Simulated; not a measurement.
# Electron transmission: C₂ in line between two Ta chains

The transmission of C₂ in line between two Ta chains, at zero bias (PBE). The grey steps count the channels that the perfect lead has open at each energy, the most that could pass. The atoms stand where they were built, without relaxation. Spin–orbit coupling is left out. Both spins are treated alike.

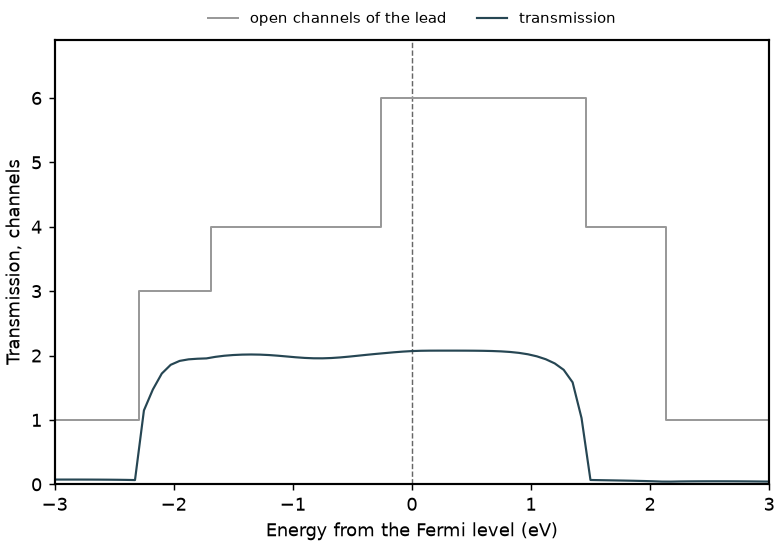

At the Fermi level the lead offers six channels for each spin, of which 2.07 get through. That makes a conductance of 2.07 G₀ (G₀ = 2e²/h). The leads are straight, evenly spaced chains, which a free chain of such atoms needn't be.

Values given without a source come from calculations.

Run time: 39 min on 2 threads of Arm Neoverse V1, shared host (SCF and transmission, PBE, Ta7C, 16 atoms, k-mesh 1×1×2, cutoff 420 eV).
